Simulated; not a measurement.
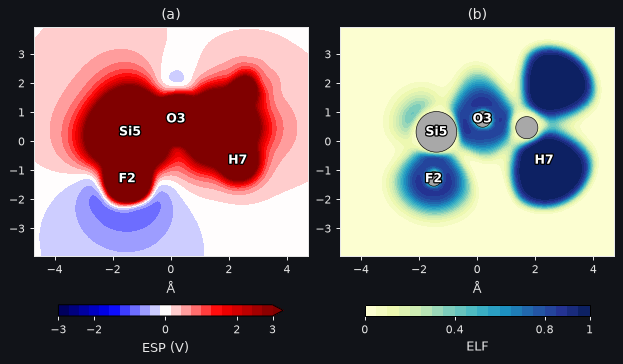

Figure 1: F₂H₄OSi₂. (a) electrostatic potential; (b) ELF on the plane of atoms F2, Si5 and O3. Grey discs cover the atomic cores in the ELF map.

Geometry: B3LYP-D3(BJ)/def2-SVP.

These are results of isolated molecule in a Gaussian basis; Kohn-Sham density functional theory, functional PBE0, not measurements.

Input file:

```
basis:
  gaussian: {orbitals: def2-TZVPD}
crystal:
  periodic: [false, false, false]
  atoms:
    - {symbol: F, position_ang: [-1.355550, -2.310315, -1.925966]}
    - {symbol: F, position_ang: [0.188332, 0.427432, 0.527930]}
    - {symbol: O, position_ang: [-1.541171, 0.302252, -1.484114]}
    - {symbol: Si, position_ang: [-2.395638, -1.101141, -1.627277]}
    - {symbol: Si, position_ang: [-0.180814, 1.048554, -0.925020]}
    - {symbol: H, position_ang: [-3.307571, -0.974065, -2.785076]}
    - {symbol: H, position_ang: [-3.095056, -1.408739, -0.359014]}
    - {symbol: H, position_ang: [0.959330, 0.785870, -1.832402]}
    - {symbol: H, position_ang: [-0.476592, 2.487975, -0.755133]}
output: {forces: true, orbitals: {seedname: orbitals}}
hamiltonian: {xc: {name: PBE0}}
```

Launched as:

```sh
dft run input.yaml --threads 1 --pin off --max-ram 2610MiB --events-out events.jsonl --progress --plain --runs-dir runs
```

### What does the map show?

Atoms in the plane: F, O, Si and H.
Si–F (1.62 Å): the ELF peaks at about 0.85 in the valence shell of F, 0.6 Å from its nucleus, and is about 0.50 at the midpoint.
Si–O (1.65 Å): the ELF peaks at about 0.85 between the atoms, as expected for a polar covalent bond.
The ELF also peaks beside F2 and O3, away from the bonds: lone-pair regions.
Outside the dense part of the molecule the potential is most negative (−0.9 V) near F2.

Timing: the run behind this (9 atoms in its input) took 8.7 s of wall time on one thread of Intel Xeon 6975P-C (Granite Rapids). The host was shared, and the program was a development build.
